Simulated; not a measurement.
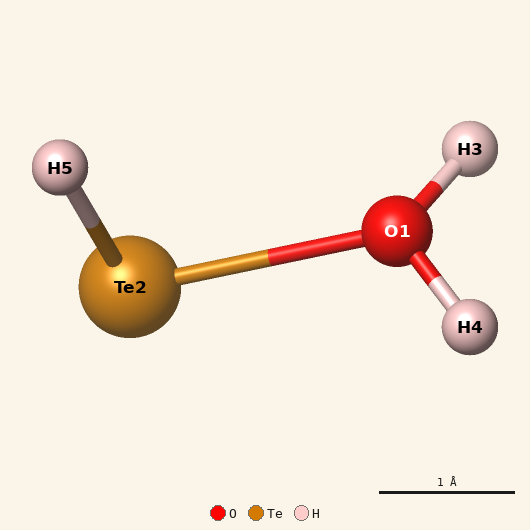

Atoms carry their numbers in the input. Charge +1, singlet. The computed structure is the end point of a PBE0-D4/def2-TZVP optimisation. No frequency run is at hand to confirm it as a minimum.

List the bonds and their lengths.

```tsv
bond	length (Å)	order
O1–Te2	2.115	single
O1–H3	0.970	single
O1–H4	0.970	single
Te2–H5	1.659	single
```

The PBE0-D4/def2-TZVP relaxation behind this (5 atoms in its input) took 6.5 s (wall time) on 2 threads of AMD EPYC 7B13. The host was shared, so the time is rough. The program was a development build.
